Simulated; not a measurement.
## Electronic structure of C₃H₅Ga in real space

Input file:

```
crystal:
  periodic: [false, false, false]
  atoms:
    - symbol: C
      position_ang: [-0.439052, -0.493043, -0.152913]
    - symbol: C
      position_ang: [-0.237841, -0.606690, 1.324003]
    - symbol: C
      position_ang: [0.420768, -0.843721, -1.128820]
    - symbol: Ga
      position_ang: [-0.333254, -0.486308, -2.968431]
    - symbol: H
      position_ang: [-1.016289, -1.241599, 1.780440]
    - symbol: H
      position_ang: [-1.421035, -0.066618, -0.435731]
    - symbol: H
      position_ang: [1.389356, -1.264954, -0.818443]
    - symbol: H
      position_ang: [-0.319846, 0.380291, 1.810384]
    - symbol: H
      position_ang: [0.746204, -1.033697, 1.566082]
basis:
  gaussian: {orbitals: def2-TZVPD}
total_charge: 0
hamiltonian: {xc: {name: PBE0}}
output: {forces: true, orbitals: {seedname: orbitals}}
```

Launched as:

```sh
dft run input.yaml --threads 2 --pin off --max-ram 4350MiB --events-out events.jsonl --progress --plain --runs-dir runs
```

Geometry: PBE0-D3(BJ)/def2-SVP.

Theory: isolated molecule in a Gaussian basis; Kohn-Sham density functional theory, functional PBE0.

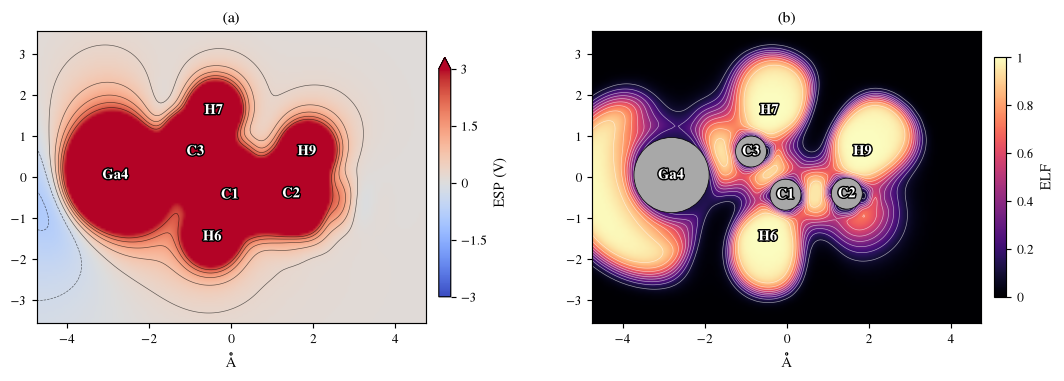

Figure 1. (a) electrostatic potential; (b) electron localisation function on the plane of atoms C1, C3 and H7. Grey discs cover the atomic cores in the ELF map.

Q: What do the fields say about this system?

A: The section cuts through C, Ga and H sites.
C–C (1.35 Å): the ELF peaks at about 0.90 between the atoms; a covalent bond.
C–Ga (2.02 Å): the ELF peaks at about 0.95 in the valence shell of C, 0.7 Å from its nucleus, and is about 0.55 at the midpoint.
C–H (1.10 Å): the ELF climbs to about 1 towards the hydrogen, as it does in any bond to H: a covalent bond by its length.
C–C (1.49 Å): the ELF peaks at about 0.95 between the atoms; a shared electron pair.
In this plane, outside the dense part of the molecule, the potential is most negative (−0.9 V) near C3.

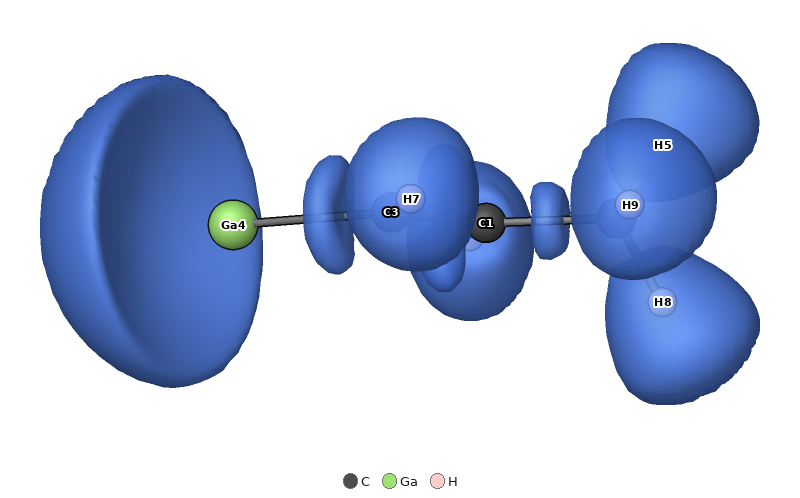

Figure 2. Isosurface of the ELF at 0.85 (blue), seen from one side. Only the valence region is drawn (cores and ρ < 0.01 e/Å³ removed).

Q: Describe the localisation domains.

A: At this value the surface marks out two regions between bonded C–C atoms (shared pairs), five regions around hydrogen nuclei, one lobe of the valence shell of C pointing towards Ga (polar bonds) and one lobe on Ga, pointing away from the bonds (lone pairs).

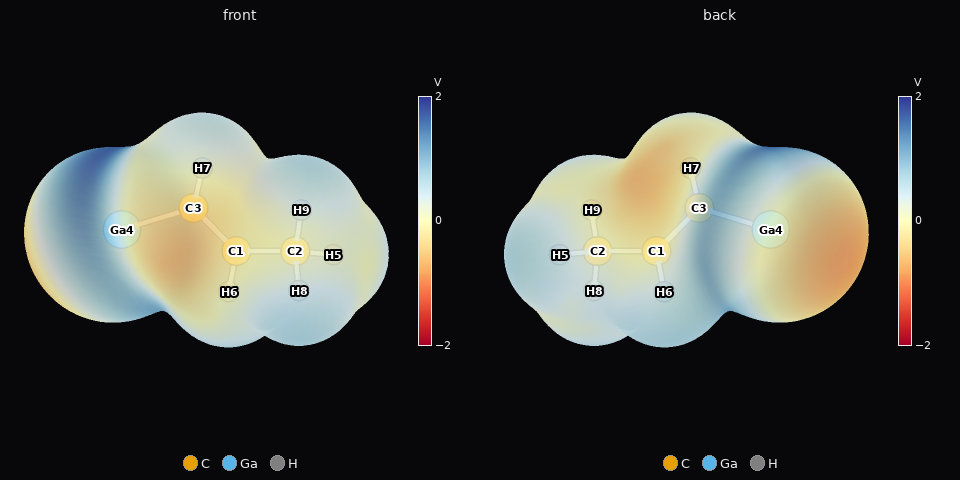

Figure 3. The electrostatic potential painted on the density surface at 0.002 e/bohr³, seen from the front and from behind; the colour scale runs from red (negative) to blue (positive).

Q: Describe the electrostatic potential map.

A: The most negative region (about −0.9 V) lies over C3, the most positive (about +1.7 V) over Ga4.

Q: How polar is the molecule by this calculation?

A: Its dipole moment is 1.11 D.

The run behind this (9 atoms in its input) took 6.3 s of wall time on 2 threads of Intel Xeon at 2.7 GHz. The host was shared, and the program was a development build.
